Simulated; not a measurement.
# TlCu3Ge: from a guess to a relaxed structure

Aim: relax a trial structure of TlCu3Ge and see where it ends.

Program: an electronic-structure code. Level of theory: DFT PBE, scalar-relativistic, plane waves, PAW. These are calculated values, not measurements.

### 1 The starting structure

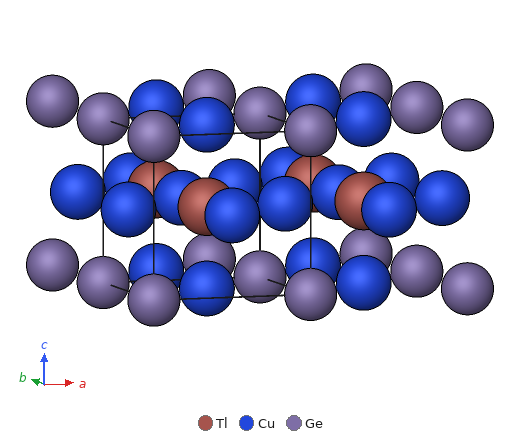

The starting structure, seen slightly off an axis (thallium brown, copper blue, germanium purple). 2×2×1 cells are drawn. Atoms on the faces are drawn again on the opposite ones.

Coordinates:

```cif
data_structure
_symmetry_space_group_name_H-M 'Pm-3m'
_symmetry_Int_Tables_number 221
_cell_length_a 4.4082
_cell_length_b 4.4082
_cell_length_c 4.4082
_cell_angle_alpha 90.000
_cell_angle_beta 90.000
_cell_angle_gamma 90.000
_cell_volume 85.66
loop_
_atom_site_label
_atom_site_type_symbol
_atom_site_symmetry_multiplicity
_atom_site_Wyckoff_symbol
_atom_site_fract_x
_atom_site_fract_y
_atom_site_fract_z
_atom_site_occupancy
Tl1 Tl 1 b 0.50000 0.50000 0.50000 1
Cu1 Cu 3 c 0.00000 0.50000 0.50000 1
Ge1 Ge 1 a 0.00000 0.00000 0.00000 1
```

A structure generator made this guess: random cell by space group and Wyckoff sites (Pm-3m, No. 221). Its size is a rough estimate.

### 2 A first look at the guess

File input.yaml:

```yaml
crystal:
  lattice:
    - [4.40822287, 0.0, 0.0]
    - [0.0, 4.40822287, 0.0]
    - [0.0, 0.0, 4.40822287]
  atoms:
    - { symbol: Tl, position: [0.5, 0.5, 0.5] }
    - { symbol: Cu, position: [0.0, 0.5, 0.5] }
    - { symbol: Cu, position: [0.5, 0.0, 0.5] }
    - { symbol: Cu, position: [0.5, 0.5, 0.0] }
    - { symbol: Ge, position: [0.0, 0.0, 0.0] }
basis:
  ecutwfc: 420
kpoints:
  mp_grid: { grid: [4, 4, 4] }
hamiltonian:
  xc: pbe
scf:
  occupations: { method: gaussian, width: 0.1 }
  lower_state_search: "off"
output:
  forces: true
  stress: true
  eigenvalues: true
```

Started as:

```
> dft run input.yaml --threads 1 --pin off --max-ram 2560MiB --backend cpu --events-out ev --progress --plain --runs-dir out
```

Output (excerpt; [...] marks lines left out):

```text
[...]
SCF converged after 7 iterations
Free energy (F): -35607.479210 eV
[...]
E sigma→0 (E₀):  -35607.479210 eV
Entropy (-TS):   -0.000000 eV (-0.000 meV/atom)
Fermi energy:    12.767759 eV
[...]
--- Forces (eV/Å), atoms counted from 1 ---
  atom   1  Tl     0.00000000     0.00000000     0.00000000
  atom   2  Cu     0.00000000     0.00000000     0.00000000
  atom   3  Cu     0.00000000    -0.00000000     0.00000000
  atom   4  Cu     0.00000000    -0.00000000     0.00000000
  atom   5  Ge     0.00000000     0.00000000     0.00000000
[...]
--- Stress (GPa, compression-positive) ---
       32.075112       0.000000       0.000000
        0.000000      32.075112       0.000000
        0.000000       0.000000      32.075112
  P = ⅓ Tr σ = 32.0751 GPa (320.751 kbar)
--- Band table (eV; the first three rows and the last of 10) ---
[...]
```

It took 1.3 s on 1 thread of Intel Xeon 6975P-C (Granite Rapids), shared host; peak memory 0.4 GiB.

From the probe: pressure 32.1 GPa, largest force 0.00 eV/Å, gap on this mesh none (metal). A guess like this is first relaxed loosely on the coarse mesh.

### 3 A loose first relaxation

input.yaml: that of step 2 with these lines changed.

```diff
@@ -24 +24,6 @@
   eigenvalues: true
+relax:
+  adjacent_minimum: "off"
+  f_tol: 0.04
+  max_steps: 70
+  cell: { stress_tol: 0.4 }
```

Started as:

```
> dft run input.yaml --threads 1 --pin off --max-ram 2560MiB --backend cpu --events-out ev --progress --plain --runs-dir out
```

Output:

```text
Warning: RAYON_NUM_THREADS=1 ignored (pool sized by the plan → 1); use --threads N
Engine: dft, x86_64-unknown-linux-gnu
Pseudopotentials: kind: paw
Pseudopotential: Tl, paw, valence charge 13, recommended cutoff 420 eV (normal), Tl.paw
Pseudopotential: Cu, paw, valence charge 19, recommended cutoff 420 eV (normal), Cu.paw
Pseudopotential: Ge, paw, valence charge 14, recommended cutoff 420 eV (normal), Ge.paw
Functional definition: PBE
  parameter kappa = 0.804
  parameter beta = 0.06672455060314922
  exchange = pbe_x(kappa = kappa, mu = beta*pi^2/3)
  correlation = pbe_c(beta = beta)
Crystal: 5 atoms, lattice volume = 85.662 Å³
Basis set: ecut = 420 eV, 1743 PW (Γ), exchange–correlation on 60×60×60 points (8 copies of the dense FFT grid, shifted against one another)
Bands: 51, of which v1, the nominal top of the filled ones, is band 42 counted from 1 (41 counted from 0)
Symmetry: 48 space group operations
Space group: Pm-3m (ITA 221), of the structure as read, at distance tolerance 4.4e-5 Å
k-points: 10 of 64
Non-local potential: Tl, projectors of the file, l = 0: 2, l = 1: 2, l = 2: 2, l = 3: 1
Non-local potential: Cu, projectors of the file, l = 0: 3, l = 1: 2, l = 2: 3, l = 3: 1
Non-local potential: Ge, projectors of the file, l = 0: 2, l = 1: 2, l = 2: 3, l = 3: 1
PAW form: soft (Blöchl's): semilocal exchange-correlation on the pseudo side does not see the compensation charge
PAW one-centre angular grid: Tl, 590 points (default); XC on 64 Gauss nodes
PAW one-centre angular grid: Cu, 590 points (default); XC on 64 Gauss nodes
PAW one-centre angular grid: Ge, 590 points (default); XC on 64 Gauss nodes
Initial density: superposition of atomic densities (neutral atoms: chi_scale 0, normalization atom), corrected by the library's trained network
Initial wavefunctions: pseudopotential atomic-orbital guess
Functional: x = pbe(κ = 0.804, μ = 0.2195149727645171), c = pbe(β = 0.06672455060314922)
SCF iter   1: F=—  HF=-35607.487127 eV  |F-HF|=—  |Δ(HF+E_count)|=         —  Δρ=4.24e-3  dr2=2.71e-2  ethr=1.77e-3  ⟨swp⟩=6.5  Hψ=1925  notcnv=0  defer=5
preconditioner: auto → Resta (q_TF=auto, 2.719 Å⁻¹)  ε∞=6.2  [insulator: Δε(μ)=0.688 eV  Ē_g=13.631 eV  σ=0.100 eV  W_gap=1.00  n_scr=26 (ndim 8)  ℏωp=31.1 eV  f_vac=0.000  D(μ)=0.00/eV (n_scr^D=0)  ε∞_Penn≈6.2]
SCF iter   2: F=—  HF=-35607.481486 eV  |F-HF|=—  |Δ(HF+E_count)|=   5.64e-3  Δρ=2.01e-3  dr2=8.21e-3  ethr=3.22e-5  ⟨swp⟩=2.0  Hψ=648  notcnv=0  defer=5
SCF iter   3: F=—  HF=-35607.479285 eV  |F-HF|=—  |Δ(HF+E_count)|=   2.20e-3  Δρ=5.40e-4  dr2=3.75e-4  ethr=9.77e-6  ⟨swp⟩=2.0  Hψ=714  notcnv=0  defer=5
SCF iter   4: F=—  HF=-35607.479235 eV  |F-HF|=—  |Δ(HF+E_count)|=   4.91e-5  Δρ=4.55e-4  dr2=1.17e-4  ethr=4.47e-7  ⟨swp⟩=2.0  Hψ=785  notcnv=0  defer=5
SCF iter   5: F=—  HF=-35607.479200 eV  |F-HF|=—  |Δ(HF+E_count)|=   3.59e-5  Δρ=5.50e-5  dr2=2.27e-6  ethr=1.39e-7  ⟨swp⟩=2.0  Hψ=783  notcnv=0  defer=5
SCF iter   6: F=—  HF=-35607.479210 eV  |F-HF|=—  |Δ(HF+E_count)|=   1.02e-5  Δρ=2.04e-5  dr2=2.75e-7  ethr=2.70e-9  ⟨swp⟩=2.0  Hψ=864  notcnv=0  defer=5
SCF iter   7: F=-35607.479210 eV  HF=-35607.479210 eV  |F-HF|=1.73e-8  |Δ(HF+E_count)|=   7.68e-8  Δρ=8.52e-6  dr2=4.72e-8  ethr=1.19e-10  ⟨swp⟩=9.0  Hψ=2067  notcnv=0
SCF 1 converged in 7 iterations: F = -35607.479210 eV  dr2 = 4.72e-8
relax step   1: F+E_penalty+E_count = -35607.47920973 eV  Δ(F+E_penalty+E_count) = +0.000e0 eV  max|allowed force component| = 4.510e-28 eV/Å  Δτ_max = 0.0000 Å  P = +32.075 GPa  Ω = 85.662 Å³  (7 SCF iters, dr2 threshold 1.00e-7 eV, accepted)
Crystal: 5 atoms, lattice volume = 98.811 Å³
Basis set: ecut = 420 eV, 1935 PW (Γ), exchange–correlation on 60×60×60 points (8 copies of the dense FFT grid, shifted against one another)
Initial density: handed on by an earlier stage of this run
Initial wavefunctions: those handed on with the density
iter 1 solved again at ethr=5.89e-4 eV; its pass at ethr=3.10e-3 eV (dr2=4.95e-1 eV) is discarded
SCF iter   1: F=—  HF=-35609.247027 eV  |F-HF|=—  |Δ(HF+E_count)|=         —  Δρ=2.50e-2  dr2=4.95e-1  ethr=5.89e-4  ⟨swp⟩=1.7  Hψ=2474  notcnv=0
preconditioner: auto → Resta (q_TF=auto, 2.655 Å⁻¹)  ε∞=6.0  [insulator: Δε(μ)=0.690 eV  Ē_g=12.972 eV  σ=0.100 eV  W_gap=1.00  n_scr=26 (ndim 8)  ℏωp=28.9 eV  f_vac=0.003  D(μ)=0.00/eV (n_scr^D=0)  ε∞_Penn≈6.0]
SCF iter   2: F=—  HF=-35609.166374 eV  |F-HF|=—  |Δ(HF+E_count)|=   8.07e-2  Δρ=4.07e-3  dr2=1.66e-2  ethr=5.89e-4  ⟨swp⟩=2.0  Hψ=772  notcnv=0
SCF iter   3: F=—  HF=-35609.154951 eV  |F-HF|=—  |Δ(HF+E_count)|=   1.14e-2  Δρ=3.45e-3  dr2=1.42e-2  ethr=1.97e-5  ⟨swp⟩=2.0  Hψ=981  notcnv=0  defer=1
SCF iter   4: F=—  HF=-35609.152887 eV  |F-HF|=—  |Δ(HF+E_count)|=   2.06e-3  Δρ=9.58e-4  dr2=3.58e-4  ethr=1.69e-5  ⟨swp⟩=2.0  Hψ=651  notcnv=0  defer=1
SCF iter   5: F=—  HF=-35609.153450 eV  |F-HF|=—  |Δ(HF+E_count)|=   5.62e-4  Δρ=2.06e-4  dr2=4.11e-5  ethr=4.26e-7  ⟨swp⟩=2.0  Hψ=899  notcnv=0  defer=1
SCF iter   6: F=—  HF=-35609.153358 eV  |F-HF|=—  |Δ(HF+E_count)|=   9.17e-5  Δρ=8.40e-5  dr2=7.28e-6  ethr=4.90e-8  ⟨swp⟩=2.0  Hψ=706  notcnv=0  defer=1
SCF iter   7: F=—  HF=-35609.153361 eV  |F-HF|=—  |Δ(HF+E_count)|=   2.52e-6  Δρ=2.78e-5  dr2=6.12e-7  ethr=8.67e-9  ⟨swp⟩=2.0  Hψ=782  notcnv=0  defer=1
SCF iter   8: F=-35609.153361 eV  HF=-35609.153361 eV  |F-HF|=2.02e-9  |Δ(HF+E_count)|=   4.09e-8  Δρ=4.50e-6  dr2=2.36e-8  ethr=5.95e-10  ⟨swp⟩=8.6  Hψ=1970  notcnv=0
SCF 2 converged in 8 iterations: F = -35609.153361 eV  dr2 = 2.36e-8
relax step   2: F+E_penalty+E_count = -35609.15336060 eV  Δ(F+E_penalty+E_count) = -1.674e0 eV  max|allowed force component| = 1.757e-29 eV/Å  Δτ_max = 0.0000 Å  P = +11.312 GPa  Ω = 98.811 Å³  energy of the carried Pulay correction = -6.736e-3 eV  (8 SCF iters, dr2 threshold 5.00e-7 eV, accepted)
Crystal: 5 atoms, lattice volume = 107.804 Å³
Basis set: ecut = 420 eV, 2103 PW (Γ), exchange–correlation on 60×60×60 points (8 copies of the dense FFT grid, shifted against one another)
iter 1 solved again at ethr=2.17e-4 eV; its pass at ethr=3.10e-3 eV (dr2=1.82e-1 eV) is discarded
SCF iter   1: F=—  HF=-35609.578601 eV  |F-HF|=—  |Δ(HF+E_count)|=         —  Δρ=1.55e-2  dr2=1.97e-1  ethr=2.17e-4  ⟨swp⟩=1.6  Hψ=2211  notcnv=0
preconditioner: auto → Resta (q_TF=auto, 2.617 Å⁻¹)  ε∞=5.9  [insulator: Δε(μ)=0.672 eV  Ē_g=12.463 eV  σ=0.100 eV  W_gap=1.00  n_scr=26 (ndim 8)  ℏωp=27.7 eV  f_vac=0.010  D(μ)=0.00/eV (n_scr^D=0)  ε∞_Penn≈5.9]
SCF iter   2: F=—  HF=-35609.575451 eV  |F-HF|=—  |Δ(HF+E_count)|=   3.15e-3  Δρ=1.37e-2  dr2=1.06e-1  ethr=2.17e-4  ⟨swp⟩=2.8  Hψ=1088  notcnv=0
SCF iter   3: F=—  HF=-35609.544249 eV  |F-HF|=—  |Δ(HF+E_count)|=   3.12e-2  Δρ=2.72e-3  dr2=8.42e-3  ethr=1.27e-4  ⟨swp⟩=2.1  Hψ=826  notcnv=0  defer=24
SCF iter   4: F=—  HF=-35609.541622 eV  |F-HF|=—  |Δ(HF+E_count)|=   2.63e-3  Δρ=5.15e-4  dr2=2.20e-4  ethr=1.00e-5  ⟨swp⟩=2.0  Hψ=654  notcnv=0  defer=24
SCF iter   5: F=—  HF=-35609.542120 eV  |F-HF|=—  |Δ(HF+E_count)|=   4.98e-4  Δρ=3.85e-4  dr2=1.69e-4  ethr=2.61e-7  ⟨swp⟩=2.0  Hψ=902  notcnv=0  defer=24
SCF iter   6: F=—  HF=-35609.541905 eV  |F-HF|=—  |Δ(HF+E_count)|=   2.14e-4  Δρ=1.71e-4  dr2=4.29e-5  ethr=2.01e-7  ⟨swp⟩=2.0  Hψ=779  notcnv=0  defer=24
SCF iter   7: F=—  HF=-35609.541914 eV  |F-HF|=—  |Δ(HF+E_count)|=   8.97e-6  Δρ=3.67e-5  dr2=1.44e-6  ethr=5.10e-8  ⟨swp⟩=2.0  Hψ=902  notcnv=0  defer=24
SCF iter   8: F=-35609.541915 eV  HF=-35609.541915 eV  |F-HF|=6.85e-9  |Δ(HF+E_count)|=   5.60e-7  Δρ=5.59e-6  dr2=2.91e-8  ethr=5.95e-10  ⟨swp⟩=9.1  Hψ=2305  notcnv=0
SCF 3 converged in 8 iterations: F = -35609.541915 eV  dr2 = 2.91e-8
relax step   3: F+E_penalty+E_count = -35609.54191472 eV  Δ(F+E_penalty+E_count) = -3.886e-1 eV  max|allowed force component| = 2.236e-29 eV/Å  Δτ_max = 0.0000 Å  P = +3.206 GPa  Ω = 107.804 Å³  energy of the carried Pulay correction = -1.082e-2 eV  (8 SCF iters, dr2 threshold 5.00e-7 eV, accepted)
[... 12 lines left out ...]
relax step   4: F+E_penalty+E_count = -35609.58515723 eV  Δ(F+E_penalty+E_count) = -4.324e-2 eV  max|allowed force component| = 1.877e-29 eV/Å  Δτ_max = 0.0000 Å  P = +0.256 GPa  Ω = 112.057 Å³  energy of the carried Pulay correction = -1.262e-2 eV  (7 SCF iters, dr2 threshold 5.00e-7 eV, accepted)
[... 15 lines left out ...]
relax step   5: F+E_penalty+E_count = -35609.62796778 eV  Δ(F+E_penalty+E_count) = -4.281e-2 eV  max|allowed force component| = 3.187e-29 eV/Å  Δτ_max = 0.0000 Å  P = +1.151 GPa  Ω = 112.057 Å³  stress off target by 1.15e0 GPa  SCF on the basis re-selected at this cell (its energy is not comparable with the rows above)  (10 SCF iters)
[... 12 lines left out ...]
relax step   6: F+E_penalty+E_count = -35609.63509398 eV  Δ(F+E_penalty+E_count) = -7.126e-3 eV  max|allowed force component| = 3.782e-29 eV/Å  Δτ_max = 0.0000 Å  P = +0.225 GPa  Ω = 113.915 Å³  energy of the carried Pulay correction = -7.627e-4 eV  (6 SCF iters, dr2 threshold 5.00e-7 eV, accepted)
iter 1 solved again at ethr=1.21e-7 eV; its pass at ethr=3.10e-3 eV (dr2=1.02e-4 eV) is discarded
SCF iter   1: F=—  HF=-35609.631253 eV  |F-HF|=—  |Δ(HF+E_count)|=         —  Δρ=5.51e-4  dr2=9.70e-6  ethr=1.21e-7  ⟨swp⟩=3.0  Hψ=3079  notcnv=0
preconditioner: auto → Resta (q_TF=auto, 2.593 Å⁻¹)  ε∞=6.0  [insulator: Δε(μ)=0.615 eV  Ē_g=12.100 eV  σ=0.100 eV  W_gap=1.00  n_scr=32 (ndim 8)  ℏωp=26.9 eV  f_vac=0.014  D(μ)=0.00/eV (n_scr^D=0)  ε∞_Penn≈6.0]
SCF iter   2: F=—  HF=-35609.634711 eV  |F-HF|=—  |Δ(HF+E_count)|=   3.46e-3  Δρ=2.80e-4  dr2=2.26e-6  ethr=1.16e-8  ⟨swp⟩=2.0  Hψ=710  notcnv=0
SCF iter   3: F=—  HF=-35609.635705 eV  |F-HF|=—  |Δ(HF+E_count)|=   9.94e-4  Δρ=1.11e-4  dr2=3.86e-6  ethr=2.69e-9  ⟨swp⟩=2.0  Hψ=910  notcnv=0
SCF iter   4: F=—  HF=-35609.635801 eV  |F-HF|=—  |Δ(HF+E_count)|=   9.60e-5  Δρ=1.91e-5  dr2=5.60e-8  ethr=2.69e-9  ⟨swp⟩=2.0  Hψ=686  notcnv=0
SCF iter   5: F=—  HF=-35609.635806 eV  |F-HF|=—  |Δ(HF+E_count)|=   4.64e-6  Δρ=3.48e-6  dr2=1.82e-8  ethr=6.67e-11  ⟨swp⟩=1.6  Hψ=532  notcnv=0
SCF iter   6: F=-35609.635806 eV  HF=-35609.635806 eV  |F-HF|=1.46e-11  |Δ(HF+E_count)|=   4.88e-9  Δρ=1.10e-6  dr2=2.06e-9  ethr=3.81e-12  ⟨swp⟩=3.8  Hψ=1794  notcnv=0
SCF 7 converged in 6 iterations: F = -35609.635806 eV  dr2 = 2.06e-9
relax step   7: F+E_penalty+E_count = -35609.63580575 eV  Δ(F+E_penalty+E_count) = -7.118e-4 eV  max|allowed force component| = 1.940e-29 eV/Å  Δτ_max = 0.0000 Å  P = +0.212 GPa  Ω = 113.915 Å³  stress off target by 2.12e-1 GPa  SCF on the basis re-selected at this cell (its energy is not comparable with the rows above)  (6 SCF iters)
basis re-selected at this cell: Δ(F+E_penalty+E_count) = -7.118e-4 eV, ΔP = -0.013 GPa vs the last step (what re-selecting the basis moved, of the pressure what is left beyond the Pulay correction that the steps carried, after the strain that the cell walked since its last selection, with what the two solves' SCF thresholds leave and, on support functions, any second-order correction that the steps lacked; it is no measure of the basis error at this ecutwfc). This SCF's stress stands 2.12e-1 GPa from its target on what of the cell is left free (relax.cell.stress_tol is 4.00e-1 GPa) and its largest allowed force component is 1.94e-29 eV/Å (relax.f_tol is 4.00e-2 eV/Å): within both
SCF converged after 6 iterations
Free energy (F): -35609.635806 eV
Harris-Foulkes:  -35609.635806 eV  (|F-HF|=1.46e-11)
Internal energy: -35609.635804 eV  (E = F + TS)
E sigma→0 (E₀):  -35609.635805 eV
Entropy (-TS):   -0.000002 eV (-0.000 meV/atom)
Fermi energy:    8.597999 eV
--- Per-component energies (eV) ---
  E_band       = -1698.262226
  E_kinetic    = 1340.911822
  E_local      = -19785.280523  (includes V_loc(G=0)·N_el)
  E_nonlocal   = 1924.113952
  E_hartree    = 8670.024637
  E_xc         = -565.742928
  E_vxc        = -541.113061  (∫ρ·V_xc dr)
  E_paw        = -17192.204512  (= ΣΔE_a)
  E_vpaw       = -1976.950741  (= ΣTr[D̂ρ^β])
  E_aug_tail   = 0.001162  (compensation charges beyond the density's cutoff)
  E_ewald      = -10001.459415
  E_smearing   = -0.000002  (= −TS)
  E_closure    = 0.000000  (closes the sum)
  Σ components = -35609.635806   (vs F -35609.635806, Δ=0.00e0)
--- Forces (eV/Å), atoms counted from 1 ---
  atom   1  Tl    -0.00000000     0.00000000    -0.00000000
  atom   2  Cu    -0.00000000    -0.00000000    -0.00000000
  atom   3  Cu    -0.00000000    -0.00000000    -0.00000000
  atom   4  Cu     0.00000000    -0.00000000    -0.00000000
  atom   5  Ge    -0.00000000    -0.00000000     0.00000000
  max |Σ_I F_I| component: 2.76e-29 eV/Å
--- Stress (GPa, compression-positive) ---
        0.211610       0.000000      -0.000000
        0.000000       0.211610       0.000000
        0.000000       0.000000       0.211610
  P = ⅓ Tr σ = 0.2116 GPa (2.116 kbar)
--- Band table (eV; the first three rows and the last of 10) ---
  k-point 0: bands = ["-103.6695", "-103.6694", "-103.6694", "-61.2589", "-61.2589", "-61.2589", "-60.9718", "-60.9718", "-60.9718", "-60.9716", "-60.9716", "-60.9716", "-16.6856", "-16.6856", "-16.6849", "-16.6849", "-16.6849", "-3.8379", "-3.8379", "-3.3410", "-3.3410", "-3.3410", "-0.9270", "1.2878", "5.9524", "5.9524", "5.9524", "5.9957", "5.9957", "6.3399", "6.3494", "6.3494", "6.3494", "6.3560", "6.3560", "6.3560", "6.4496", "6.4496", "6.5901", "7.0729", "7.0729", "7.0729", "10.1922", "10.1922", "10.6458", "10.6458", "10.6458", "13.0817", "14.9020", "14.9020", "14.9020"]
  k-point 1: bands = ["-103.6695", "-103.6694", "-103.6694", "-61.2593", "-61.2589", "-61.2589", "-60.9718", "-60.9718", "-60.9718", "-60.9717", "-60.9717", "-60.9717", "-16.6856", "-16.6854", "-16.6849", "-16.6849", "-16.6849", "-3.8365", "-3.7529", "-3.3400", "-3.3311", "-3.3311", "-0.5900", "1.1019", "5.4251", "5.8663", "5.8663", "5.9021", "5.9664", "6.0872", "6.0872", "6.0906", "6.2535", "6.3205", "6.3205", "6.3388", "6.3495", "6.4346", "6.5471", "6.8994", "7.7607", "7.7607", "9.5202", "10.2336", "10.2336", "10.4295", "12.1000", "13.3342", "14.4130", "14.4130", "14.9390"]
  k-point 2: bands = ["-103.6695", "-103.6694", "-103.6694", "-61.2597", "-61.2589", "-61.2589", "-60.9718", "-60.9717", "-60.9717", "-60.9717", "-60.9717", "-60.9716", "-16.6856", "-16.6852", "-16.6850", "-16.6850", "-16.6849", "-3.8352", "-3.6684", "-3.3391", "-3.3211", "-3.3211", "0.1292", "0.5031", "5.0067", "5.3339", "5.7368", "5.7368", "5.9819", "6.0042", "6.0042", "6.2473", "6.2916", "6.2916", "6.3050", "6.3202", "6.3496", "6.3556", "6.5072", "6.7391", "8.9436", "8.9436", "9.0816", "9.0816", "9.0837", "10.8807", "12.1505", "14.5258", "15.1460", "15.1460", "15.2851"]
  k-point 9: bands = ["-103.6694", "-103.6694", "-103.6694", "-61.2609", "-61.2591", "-61.2591", "-60.9723", "-60.9723", "-60.9723", "-60.9711", "-60.9711", "-60.9711", "-16.6851", "-16.6851", "-16.6851", "-16.6850", "-16.6850", "-3.5582", "-3.5582", "-3.3013", "-3.3013", "-3.3013", "0.9662", "1.4596", "4.4294", "4.4294", "4.4294", "5.8798", "5.8798", "5.8798", "6.0090", "6.0090", "6.0090", "6.3659", "6.4367", "6.4367", "6.4854", "6.4854", "6.4854", "6.9926", "6.9926", "6.9926", "7.4450", "7.4450", "7.4450", "15.1766", "15.1766", "15.1766", "19.0308", "19.0561", "19.0561"]
--- Relaxed structure (5 steps of the walk, 5 accepted, 2 SCFs on fresh bases) ---
  F+E_penalty+E_count = -35609.63580575 eV   max|allowed force component| = 1.940e-29 eV/Å   (the final SCF, on the basis selected at the relaxed cell)
  cell:  # Å, volume = 113.9150 Å³
    - [4.847602134769115, 4.1728482128390124e-34, 8.9876730738071e-34]
    - [-6.098778157226246e-34, 4.847602134769115, 2.5679065925163143e-34]
    - [3.851859888774472e-34, 2.5679065925163143e-34, 4.847602134769115]
  atoms:
    - { symbol: Tl, position: [0.5, 0.5, 0.5] }
    - { symbol: Cu, position: [-5.825264893025186e-34, 0.5, 0.5] }
    - { symbol: Cu, position: [0.5, 1.1068003296711761e-33, 0.5] }
    - { symbol: Cu, position: [0.5, 0.5, -5.825264893011596e-35] }
    - { symbol: Ge, position: [1.7475794679054313e-33, -1.3980635743217698e-33, 2.490082351608597e-46] }
```

Run time: 13 s. Hardware: 1 thread of Intel Xeon 6975P-C (Granite Rapids), shared host; peak memory 0.46 GiB.

The steps of the relaxation:

```
step  energy from step 1 (eV/cell)  largest force component (eV/Å)  pressure (GPa)  volume (Å³)
   1                        0.0000                          0.0000           32.08        85.66
   2                       -1.6742                          0.0000           11.31        98.81
   3                       -2.0627                          0.0000            3.21       107.80
   4                       -2.1059                          0.0000            0.26       112.06
   5                       -2.1488                          0.0000            1.15       112.06
   6                       -2.1559                          0.0000            0.22       113.91
   7                       -2.1566                          0.0000            0.21       113.91
```

Step 1 is the start. Steps 5, 7 each repeat the geometry before them on a plane-wave basis chosen anew, so the energy can jump there without any move.

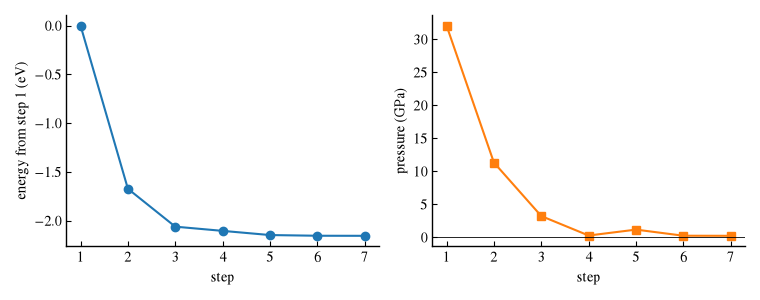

Energy and pressure along the relaxation.

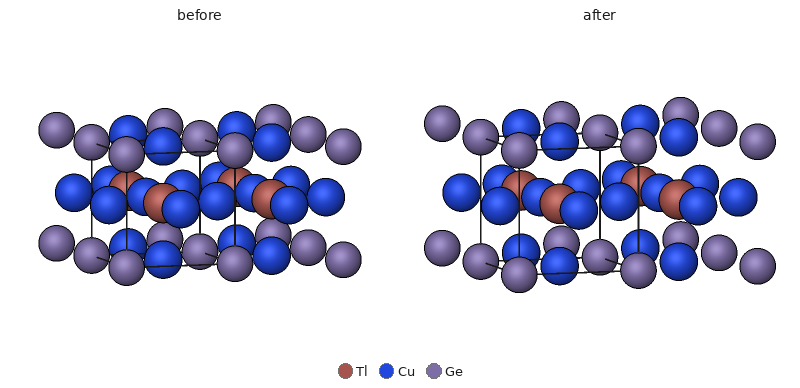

Before and after, at one scale.

|  | before | after | change |
| --- | --- | --- | --- |
| a (Å) | 4.408 | 4.848 | +10.0 % |
| b (Å) | 4.408 | 4.848 | +10.0 % |
| c (Å) | 4.408 | 4.848 | +10.0 % |
| volume (Å³/atom) | 17.13 | 22.78 | +33.0 % |
| shortest distance (Å) | 2.204 | 2.424 | +10.0 % |
| space group (0.01 Å) | Pm-3m | Pm-3m | same |

Forces and stress were held to the start's 48 operations: a distortion of lower symmetry was not tested.

(Part 1 of 2 ends here.)
